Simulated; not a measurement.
# W2COS MXene bilayer (AA) in a perpendicular field

Wanted: the out-of-plane response of the W2COS MXene bilayer (AA). A positive field points along +c.

Program: an electronic-structure code. Level of theory: plane-wave DFT, r2SCAN-D4, built-in PAW, in the first sound run; inputs show where later runs differ. Results are calculated unless marked as measured.

**1. The structure**

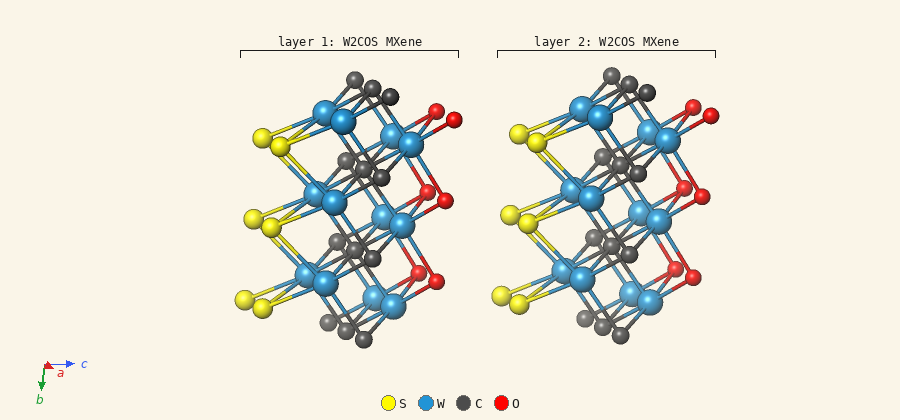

Start, viewed from the side, with the c axis across the page; sulfur yellow, tungsten blue, carbon dark grey, oxygen red. 2×3×1 cells are drawn. Some periodic images of atoms are drawn too.

The cell holds 10 atoms: 2 S, 4 W, 2 C and 2 O. Cell: a = 3.125 Å, b = 3.125 Å, c = 58.184 Å, α = 90.0°, β = 90.0°, γ = 120.0°. Regions: layer 1: W2COS MXene, 5 atoms (1 S, 2 W, 1 C and 1 O); layer 2: W2COS MXene, 5 atoms (1 S, 2 W, 1 C and 1 O). Vacuum lies along c.

**2. Relaxation**

The starting cell is a guess, so the in-plane lattice and the atoms are relaxed first, with the slab cut off from its images along the normal.

File input.yaml:

```yaml
crystal:
  lattice:
    - [3.125408, 0.0, 0.0]
    - [-1.562704, 2.7066827252, 0.0]
    - [0.0, 0.0, 58.1844764806]
  atoms:
    - { symbol: S, position: [0.3333333333, 0.6666666667, 0.3832637389] }
    - { symbol: W, position: [0.6666666667, 0.3333333333, 0.4132002413] }
    - { symbol: C, position: [0.0, 0.0, 0.4343949448] }
    - { symbol: W, position: [0.3333333333, 0.6666666667, 0.4555896483] }
    - { symbol: O, position: [0.6666666667, 0.3333333333, 0.4746495957] }
    - { symbol: S, position: [0.3333333333, 0.6666666667, 0.5253504043] }
    - { symbol: W, position: [0.6666666667, 0.3333333333, 0.5552869067] }
    - { symbol: C, position: [0.0, 0.0, 0.5764816102] }
    - { symbol: W, position: [0.3333333333, 0.6666666667, 0.5976763137] }
    - { symbol: O, position: [0.6666666667, 0.3333333333, 0.6167362611] }
  periodic: [true, true, false]
kpoints:
  mp_grid: { grid: [12, 12, 1] }
hamiltonian:
  xc: r2scan
  dispersion: d4
scf:
  occupations: { method: fermi_dirac, width: 0.05 }
  convergence: { dr2_threshold: 1.0e-09 }
relax:
  f_tol: 0.004
  max_steps: 90
  cell: {}
output:
  write_potential: true
  write_density: true
  volumetric_format: npy
```

The run is started by

```
$ dft run input.yaml --threads 4 --pin off --max-ram 12288MiB --backend cpu --events-out ev --progress --plain --runs-dir out
```

Numbers of over 12 decimals in the logs are rounded to 6 here.

Log:

```text
Warning: relax.cell: scf.convergence.dr2_threshold = 1e-9 eV is looser than the 1.79782543085e-10 eV advised for a relaxation that steers and ends on the stress (1e-10 eV for each atom of the cell: 10, times the square of relax.cell.stress_2d_tol = 0.05 N/m over 23.6 Å (the atoms' height at the walk's start and 5 Å past either face), 2.120e-2 GPa, over a crystal's default 0.05). What an SCF threshold leaves in a stress goes as its square root, and in the free energy as the threshold itself, and one threshold admits the most on a small cell: [figures from the program's tests cut] Set scf.convergence.dr2_threshold to 1.79782543085e-10 eV or tighter. [rest of the remark cut]
Engine: dft, x86_64-unknown-linux-gnu
Pseudopotentials: kind: paw
Pseudopotential: S, paw, valence charge 6, recommended cutoff 500 eV (meta_gga), S.paw
Pseudopotential: W, paw, valence charge 14, recommended cutoff 500 eV (meta_gga), W.paw
Pseudopotential: C, paw, valence charge 4, recommended cutoff 500 eV (meta_gga), C.paw
Pseudopotential: O, paw, valence charge 6, recommended cutoff 500 eV (meta_gga), O.paw
Functional definition: r2SCAN
  parameter k0 = 0.174
  parameter k1 = 0.065
  parameter a1 = 4.9479
  exchange = r2scan_x(k0 = k0, k1 = k1, a1 = a1)
  correlation = r2scan_c
Crystal: 10 atoms, lattice volume = 492.211 Å³
Basis set: ecut = 500 eV, 12501 PW (Γ), exchange–correlation on 96×96×1728 points (64 copies of the dense FFT grid, shifted against one another)
Bands: 54, of which v1, the nominal top of the filled ones, is band 44 counted from 1 (43 counted from 0)
Symmetry: 6 space group operations
Space group: P3m1 (ITA 156), of the structure as read, at distance tolerance 7.9e-5 Å
k-points: 19 of 144 (time reversal used)
Non-local potential: S, projectors of the file, l = 0: 2, l = 1: 2, l = 2: 2
Non-local potential: W, projectors of the file, l = 0: 3, l = 1: 2, l = 2: 2, l = 3: 1
Non-local potential: C, projectors of the file, l = 0: 2, l = 1: 2, l = 2: 1
Non-local potential: O, projectors of the file, l = 0: 2, l = 1: 2, l = 2: 1
PAW form: soft (Blöchl's): semilocal exchange-correlation on the pseudo side does not see the compensation charge
PAW frozen core: S, regenerated for the run's functional (the file was generated under x = pbe(κ = 0.804, μ = 0.219515), c = pbe(β = 0.066725))
PAW frozen core: W, regenerated for the run's functional (the file was generated under x = pbe(κ = 0.804, μ = 0.219515), c = pbe(β = 0.066725))
PAW frozen core: C, regenerated for the run's functional (the file was generated under x = pbe(κ = 0.804, μ = 0.219515), c = pbe(β = 0.066725))
PAW frozen core: O, regenerated for the run's functional (the file was generated under x = pbe(κ = 0.804, μ = 0.219515), c = pbe(β = 0.066725))
PAW one-centre angular grid: S, 302 points (default); XC on 160 Gauss nodes
PAW one-centre angular grid: W, 590 points (default); XC on 160 Gauss nodes
PAW one-centre angular grid: C, 302 points (default); XC on 239 of its mesh's 2573 points in the sphere
PAW one-centre angular grid: O, 302 points (default); XC on 160 Gauss nodes
Initial density: superposition of atomic densities (neutral atoms: chi_scale 0, normalization atom), corrected by the library's trained network
Initial wavefunctions: pseudopotential atomic-orbital guess
Functional: x = r2scan, c = r2scan; τ floored in thin density (d = 2e-4 eV/Å³)
SCF iter   1: F=—  HF=-45042.279276 eV  |F-HF|=—  |Δ(HF+E_count)|=         —  Δρ=1.28e-2  dr2=5.44e1  dr2_τ=6.54e-1  ethr=1.77e-3  ⟨swp⟩=15.2  Hψ=7566  notcnv=0
preconditioner: auto → LDOS  [metal: Δε(μ)=0.020 eV  Ē_g=8.876 eV  σ=0.050 eV  W_gap=0.10  n_scr=36 (ndim 8)  ℏωp=12.5 eV  f_vac=0.713  D(μ)=4.69/eV (n_scr^D=24)  β→1.0]
SCF iter   2: F=—  HF=-45042.297044 eV  |F-HF|=—  |Δ(HF+E_count)|=   1.78e-2  Δρ=9.63e-3  dr2=2.39e1  dr2_τ=2.69e-1  ethr=1.77e-3  ⟨swp⟩=3.1  Hψ=1646  notcnv=0  defer=16
SCF iter   3: F=—  HF=-45042.203162 eV  |F-HF|=—  |Δ(HF+E_count)|=   9.39e-2  Δρ=1.59e-3  dr2=3.31e-2  dr2_τ=2.09e-3  ethr=1.77e-3  ⟨swp⟩=3.9  Hψ=1646  notcnv=0  defer=15
SCF iter   4: F=—  HF=-45042.208531 eV  |F-HF|=—  |Δ(HF+E_count)|=   5.37e-3  Δρ=7.20e-4  dr2=3.10e-3  dr2_τ=4.50e-4  ethr=3.77e-5  ⟨swp⟩=3.5  Hψ=2535  notcnv=0  defer=21
SCF iter   5: F=—  HF=-45042.209509 eV  |F-HF|=—  |Δ(HF+E_count)|=   9.78e-4  Δρ=4.47e-4  dr2=4.79e-3  dr2_τ=1.54e-4  ethr=3.52e-6  ⟨swp⟩=3.2  Hψ=2267  notcnv=0  defer=21
SCF iter   6: F=—  HF=-45042.209341 eV  |F-HF|=—  |Δ(HF+E_count)|=   1.68e-4  Δρ=9.59e-5  dr2=2.40e-4  dr2_τ=9.22e-6  ethr=3.52e-6  ⟨swp⟩=2.6  Hψ=1600  notcnv=0  defer=21
SCF iter   7: F=—  HF=-45042.209332 eV  |F-HF|=—  |Δ(HF+E_count)|=   8.74e-6  Δρ=2.74e-5  dr2=1.46e-5  dr2_τ=9.73e-7  ethr=2.72e-7  ⟨swp⟩=3.3  Hψ=2049  notcnv=0  defer=21
SCF iter   8: F=—  HF=-45042.209333 eV  |F-HF|=—  |Δ(HF+E_count)|=   4.28e-7  Δρ=1.25e-5  dr2=2.00e-6  dr2_τ=1.12e-7  ethr=1.66e-8  ⟨swp⟩=3.5  Hψ=2381  notcnv=0  defer=21
SCF iter   9: F=—  HF=-45042.209356 eV  |F-HF|=—  |Δ(HF+E_count)|=   2.33e-5  Δρ=3.82e-6  dr2=3.58e-7  dr2_τ=4.36e-9  ethr=2.27e-9  ⟨swp⟩=3.3  Hψ=2121  notcnv=0  defer=21
SCF iter  10: F=—  HF=-45042.209356 eV  |F-HF|=—  |Δ(HF+E_count)|=   8.80e-9  Δρ=1.06e-6  dr2=1.51e-8  dr2_τ=1.19e-9  ethr=4.07e-10  ⟨swp⟩=2.5  Hψ=1733  notcnv=0  defer=21
SCF iter  11: F=—  HF=-45042.209356 eV  |F-HF|=—  |Δ(HF+E_count)|=   1.03e-8  Δρ=3.42e-7  dr2=3.28e-9  dr2_τ=1.34e-10  ethr=1.72e-11  ⟨swp⟩=3.8  Hψ=2493  notcnv=0  defer=21
SCF iter  12: F=-45042.209356 eV  HF=-45042.209356 eV  |F-HF|=1.70e-9  |Δ(HF+E_count)|=   1.29e-9  Δρ=9.78e-8  dr2=1.47e-10  dr2_τ=1.99e-11  ethr=1.14e-12  ⟨swp⟩=14.1  Hψ=9740  notcnv=0
SCF 1 converged in 12 iterations: F = -45042.209356 eV  dr2 = 1.47e-10
  greatest PAW one-centre occupation: 0.999 electrons in one spin orbital (limit 2), on the W atom at site 8 (counted from 0), in its partial waves of l = 0
relax step   1: F+E_penalty+E_count = -45042.20935611 eV  Δ(F+E_penalty+E_count) = +0.000e0 eV  max|allowed force component| = 2.045e0 eV/Å  Δτ_max = 0.0000 Å  P = -15.120 N/m  Ω = 492.211 Å³  fix = [c, alpha, beta]  reactions: c +0.000 N/m  (12 SCF iters, accepted)
Crystal: 10 atoms, lattice volume = 489.550 Å³
Basis set: ecut = 500 eV, 12465 PW (Γ), exchange–correlation on 96×96×1728 points (64 copies of the dense FFT grid, shifted against one another)
Initial density: handed on by an earlier stage of this run
Initial wavefunctions: those handed on with the density
iter 1 solved again at ethr=1.13e-3 eV; its pass at ethr=3.10e-3 eV (dr2=9.99e-1 eV) is discarded
[...]
relax step   7: F+E_penalty+E_count = -45043.27980072 eV  Δ(F+E_penalty+E_count) = -1.858e-3 eV  max|allowed force component| = 1.023e-1 eV/Å  Δτ_max = 0.1950 Å  P = +0.325 N/m  Ω = 505.237 Å³  energy of the carried Pulay correction = -1.606e-3 eV  fix = [c, alpha, beta]  reactions: c +0.000 N/m  (12 SCF iters, accepted)
relax step   8: F+E_penalty+E_count = -45043.28569980 eV  Δ(F+E_penalty+E_count) = -5.899e-3 eV  max|allowed force component| = 9.398e-2 eV/Å  Δτ_max = 0.0495 Å  P = +0.002 N/m  Ω = 505.701 Å³  energy of the carried Pulay correction = -1.663e-3 eV  fix = [c, alpha, beta]  reactions: c +0.000 N/m  (10 SCF iters, accepted)
relax step   9: F+E_penalty+E_count = -45043.28696018 eV  Δ(F+E_penalty+E_count) = -1.260e-3 eV  max|allowed force component| = 7.915e-3 eV/Å  Δτ_max = 0.0242 Å  P = -0.002 N/m  Ω = 505.415 Å³  energy of the carried Pulay correction = -1.628e-3 eV  fix = [c, alpha, beta]  reactions: c -0.000 N/m  (10 SCF iters, accepted)
relax step  10: F+E_penalty+E_count = -45043.28709118 eV  Δ(F+E_penalty+E_count) = -1.310e-4 eV  max|allowed force component| = 5.525e-3 eV/Å  Δτ_max = 0.0107 Å  P = -0.018 N/m  Ω = 505.366 Å³  energy of the carried Pulay correction = -1.622e-3 eV  fix = [c, alpha, beta]  reactions: c -0.000 N/m  (9 SCF iters, accepted)
relax step  11: F+E_penalty+E_count = -45043.28709522 eV  Δ(F+E_penalty+E_count) = -4.047e-6 eV  max|allowed force component| = 2.302e-3 eV/Å  Δτ_max = 0.0016 Å  P = -0.007 N/m  Ω = 505.361 Å³  energy of the carried Pulay correction = -1.621e-3 eV  fix = [c, alpha, beta]  reactions: c -0.000 N/m  (7 SCF iters, accepted)
Initial wavefunctions: pseudopotential atomic-orbital guess (no wavefunctions were taken with the density)
iter 1 solved again at ethr=4.27e-7 eV; its pass at ethr=3.10e-3 eV (dr2=3.76e-4 eV) is discarded
SCF iter   1: F=—  HF=-45043.287563 eV  |F-HF|=—  |Δ(HF+E_count)|=         —  Δρ=6.86e-5  dr2=1.18e-6  dr2_τ=9.19e-6  ethr=4.27e-7  ⟨swp⟩=7.2  Hψ=12951  notcnv=0
preconditioner: auto → LDOS  [metal: Δε(μ)=0.093 eV  Ē_g=9.118 eV  σ=0.050 eV  W_gap=0.38  n_scr=36 (ndim 8)  ℏωp=12.4 eV  f_vac=0.730  D(μ)=2.24/eV (n_scr^D=16)  β→1.0]
SCF iter   2: F=—  HF=-45043.288730 eV  |F-HF|=—  |Δ(HF+E_count)|=   1.17e-3  Δρ=5.20e-6  dr2=2.16e-7  dr2_τ=9.56e-9  ethr=1.35e-9  ⟨swp⟩=6.1  Hψ=3928  notcnv=0
SCF iter   3: F=—  HF=-45043.288730 eV  |F-HF|=—  |Δ(HF+E_count)|=   2.10e-7  Δρ=3.68e-6  dr2=3.06e-7  dr2_τ=9.92e-9  ethr=2.46e-10  ⟨swp⟩=4.0  Hψ=2341  notcnv=0
SCF iter   4: F=—  HF=-45043.288730 eV  |F-HF|=—  |Δ(HF+E_count)|=   1.06e-8  Δρ=1.18e-6  dr2=9.64e-9  dr2_τ=4.06e-10  ethr=2.46e-10  ⟨swp⟩=2.1  Hψ=1187  notcnv=0
SCF iter   5: F=—  HF=-45043.288730 eV  |F-HF|=—  |Δ(HF+E_count)|=   8.34e-9  Δρ=4.86e-7  dr2=1.12e-9  dr2_τ=2.29e-10  ethr=1.10e-11  ⟨swp⟩=3.8  Hψ=2568  notcnv=0
SCF iter   6: F=-45043.288730 eV  HF=-45043.288730 eV  |F-HF|=1.24e-9  |Δ(HF+E_count)|=   1.97e-9  Δρ=1.52e-7  dr2=1.38e-10  dr2_τ=6.90e-12  ethr=1.14e-12  ⟨swp⟩=19.6  Hψ=10958  notcnv=0
SCF 12 converged in 6 iterations: F = -45043.288730 eV  dr2 = 1.38e-10
relax step  12: F+E_penalty+E_count = -45043.28873040 eV  Δ(F+E_penalty+E_count) = -1.635e-3 eV  max|allowed force component| = 2.339e-3 eV/Å  Δτ_max = 0.0000 Å  P = -0.005 N/m  Ω = 505.361 Å³  fix = [c, alpha, beta]  reactions: c -0.000 N/m  stress off target by 4.93e-3 N/m on what of the cell is left free  SCF on the basis re-selected at this cell (its energy is not comparable with the rows above)  (6 SCF iters)
basis re-selected at this cell: Δ(F+E_penalty+E_count) = -1.635e-3 eV, ΔP = +0.002 N/m vs the last step (what re-selecting the basis moved, of the pressure what is left beyond the Pulay correction that the steps carried, after the strain that the cell walked since its last selection, with what the two solves' SCF thresholds leave and, on support functions, any second-order correction that the steps lacked; it is no m [...]
WARN: The output density's exchange-correlation potential varies sharply where the density is thin. Do not read a vacuum level from v_tot or v_xc, or from such a field of the output density. On a cell that repeats whose density bears no net charge and no dipole along the vacuum's axis use v_es (v_loc + v_h of the components); under efield.dipole_correction with no amplitude use v_es + v_field, which holds any externa [...]
SCF converged after 6 iterations
Free energy (F): -45043.288730 eV
Harris-Foulkes:  -45043.288730 eV  (|F-HF|=1.24e-9)
Internal energy: -45043.268632 eV  (E = F + TS)
E sigma→0 (E₀):  -45043.278681 eV
Entropy (-TS):   -0.020098 eV (-2.010 meV/atom)
Fermi energy:    -5.460464 eV
--- Per-component energies (eV) ---
  E_band       = -2501.151621
  E_kinetic    = 2557.919638
  E_local      = -791381.699743  (includes V_loc(G=0)·N_el)
  E_nonlocal   = 207.109129
  E_hartree    = 394117.623131
  E_xc         = -1424.028995
  E_vxc        = -1574.308699  (∫ρ·V_xc dr)
  E_paw        = -36111.793496  (= ΣΔE_a)
  E_vpaw       = -628.489771  (= ΣTr[D̂ρ^β])
  E_aug_tail   = 0.001776  (compensation charges beyond the density's cutoff)
  E_vtau       = 83.068362  (kinetic-family band-sum trace: ∫τ·v_τ [+ j·A + Jᵃ·Aᵃ] dr)
  E_ewald      = 386995.481727
  E_disp       = -1.197042  (pairwise vdW)
  E_core_change = -2.684758  (= ΣΔE_core)
  E_smearing   = -0.020098  (= −TS)
  E_closure    = -0.000000  (closes the sum)
  Σ components = -45043.288730   (vs F -45043.288730, Δ=0.00e0)
--- Forces (eV/Å), atoms counted from 1 ---
  atom   1  S     -0.00000000    -0.00000000     0.00022248
  atom   2  W     -0.00000000     0.00000000    -0.00140591
  atom   3  C      0.00000000    -0.00000000     0.00233868
  atom   4  W      0.00000000    -0.00000000    -0.00155177
  atom   5  O     -0.00000000     0.00000000     0.00032710
  atom   6  S      0.00000000    -0.00000000     0.00138565
  atom   7  W     -0.00000000     0.00000000    -0.00223449
  atom   8  C     -0.00000000    -0.00000000     0.00093509
  atom   9  W      0.00000000    -0.00000000     0.00010461
  atom  10  O     -0.00000000     0.00000000    -0.00012730
  max |Σ_I F_I| component: 5.86e-6 eV/Å
--- 2D stress c σ (N/m, compression-positive) ---
       -0.004927       0.000000      -0.000000
        0.000000      -0.004927       0.000000
       -0.000000       0.000000      -0.000000
  P = ½ c Tr σ = -0.0049 N/m
--- Band table (eV; the first three rows and the last of 19) ---
  k-point 0: bands = [... 40 lower, -6.9261, -6.9261, -6.8693, -6.8693, -6.5864, -6.4842, -4.7377, -4.7377, ... 6 higher]
  k-point 1: bands = [... 40 lower, -7.3824, -7.3099, -6.7235, -6.6574, -6.1662, -6.0687, -4.6644, -4.6509, ... 6 higher]
  k-point 2: bands = [... 40 lower, -7.9742, -7.8337, -6.4676, -6.3975, -5.7337, -5.5892, -4.6182, -4.5526, ... 6 higher]
  k-point 18: bands = [... 40 lower, -6.4885, -6.3098, -6.2119, -6.1276, -5.8399, -5.7673, -3.9976, -3.8452, ... 6 higher]
  the weakly bound empty levels are not read free of the cell's end (no_gap_told)
--- Relaxed structure (11 steps of the walk, 10 accepted, 1 SCFs on fresh bases) ---
  F+E_penalty+E_count = -45043.28873040 eV   max|allowed force component| = 2.339e-3 eV/Å   (the final SCF, on the basis selected at the relaxed cell)
  cell:  # Å, volume = 505.3614 Å³
    - [3.166884, 0, 0]
    - [-1.583442, 2.742602, 0]
    - [0, 0, 58.1844764806]
  atoms:
    - { symbol: S, position: [0.333333, 0.666667, 0.392095] }
    - { symbol: W, position: [0.666667, 0.333333, 0.420212] }
    - { symbol: C, position: [0, 0, 0.439278] }
    - { symbol: W, position: [0.333333, 0.666667, 0.457382] }
    - { symbol: O, position: [0.666667, 0.333333, 0.476246] }
    - { symbol: S, position: [0.333333, 0.666667, 0.524537] }
    - { symbol: W, position: [0.666667, 0.333333, 0.552586] }
    - { symbol: C, position: [0, 0, 0.571724] }
    - { symbol: W, position: [0.333333, 0.666667, 0.589902] }
    - { symbol: O, position: [0.666667, 0.333333, 0.608668] }
```

Run time: 3.3 min. Hardware: 4 threads of Intel Xeon 6975P-C (Granite Rapids), shared host; peak memory 2.1 GiB.

Step by step:

| step | energy less that of the first step (eV) | largest force component (eV/Å) | volume (Å³) |
| --- | --- | --- | --- |
| 1 | 0.0000 | 2.0446 | 492.21 |
| 2 | -0.9445 | 0.5270 | 489.55 |
| 3 | -0.9176 | 1.0207 | 514.33 |
| 4 | -1.0470 | 0.3059 | 505.13 |
| 5 | -1.0653 | 0.1372 | 505.06 |
| 6 | -1.0686 | 0.0793 | 505.08 |
| 7 | -1.0704 | 0.1023 | 505.24 |
| 8 | -1.0763 | 0.0940 | 505.70 |
| 9 | -1.0776 | 0.0079 | 505.41 |
| 10 | -1.0777 | 0.0055 | 505.37 |
| 11 | -1.0777 | 0.0023 | 505.36 |
| 12* | -1.0794 | 0.0023 | 505.36 |

Relaxation steps marked * repeat the geometry before them on a plane-wave basis chosen anew for their cell, so energy and pressure can jump there. Relaxation step 3 was tried and not accepted.

The run keeps the 6 symmetry operations that it works with, so distortions that break them were not tested.

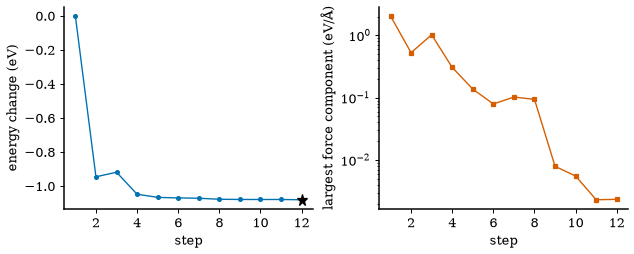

Energy and largest force along the relaxation. Stars mark steps on a basis chosen anew.

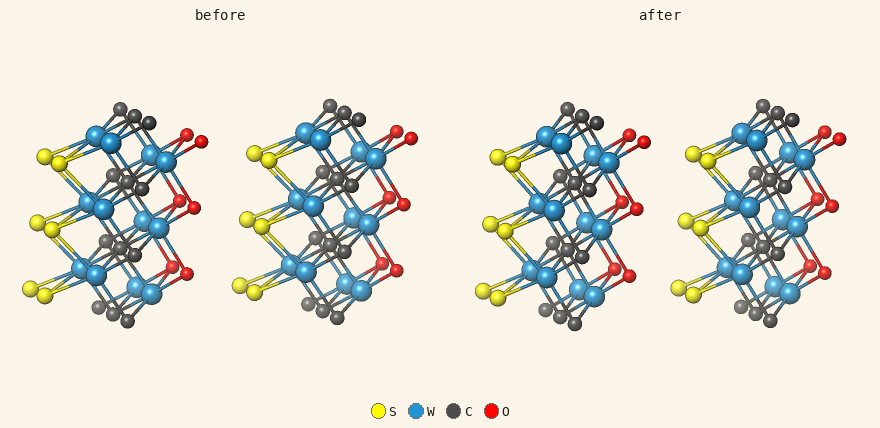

Before and after, at one scale.

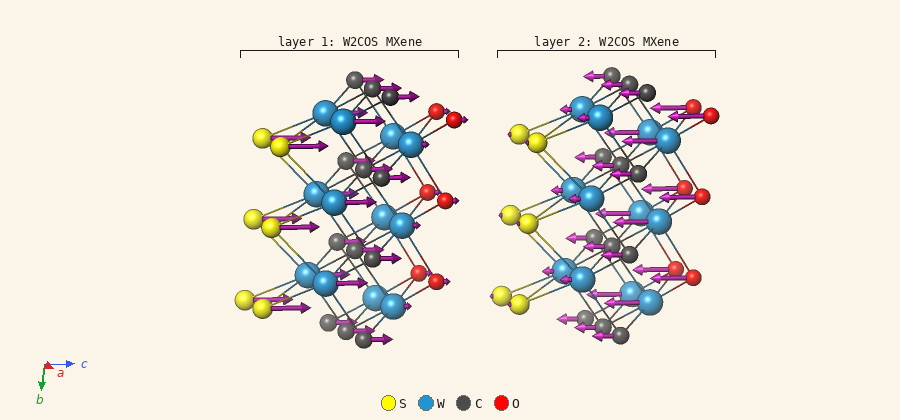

Displacements in the relaxation, exaggerated, measured against the changing cell; the longest in the cell stands for 0.51 Å. 2×3×1 cells are drawn. Some periodic images of atoms are drawn too.

```
cell as run  before  after  change
      a (Å)   3.125  3.167  +1.3 %
      b (Å)   3.125  3.167  +1.3 %
```

The atoms that moved most (Å, along periodic axes as changes of fractional coordinates times the final cell, across vacuum about the mean position):

```csv
atom,dx,dy,dz,length
S1,0.000,0.000,0.514,0.514
O10,0.000,0.000,-0.469,0.469
W9,0.000,0.000,-0.452,0.452
W2,0.000,0.000,0.408,0.408
C3,0.000,0.000,0.284,0.284
C8,0.000,0.000,-0.277,0.277
W7,0.000,0.000,-0.157,0.157
W4,0.000,0.000,0.104,0.104
```

This step gave:

- energy at zero smearing: -45043.2787 eV

The lattice constant a goes from 3.125 to 3.167 Å.

[end of part 1 of 3]

[Logs are printed without paths, hosts, clocks, repeated set-up lines and the standing remarks that a program may print on its own settings, such as how far it seeks lower states.]

[Hosts, paths, dates, database ids (printed as entryN), source tags and the programs' standing remarks are cut or masked in the printed files.]

[Maps of the electrostatic potential energy from the program leave out the sawtooth potential of an applied field or a dipole correction, so their vacuum need not be flat; planar profiles and work functions include it.]
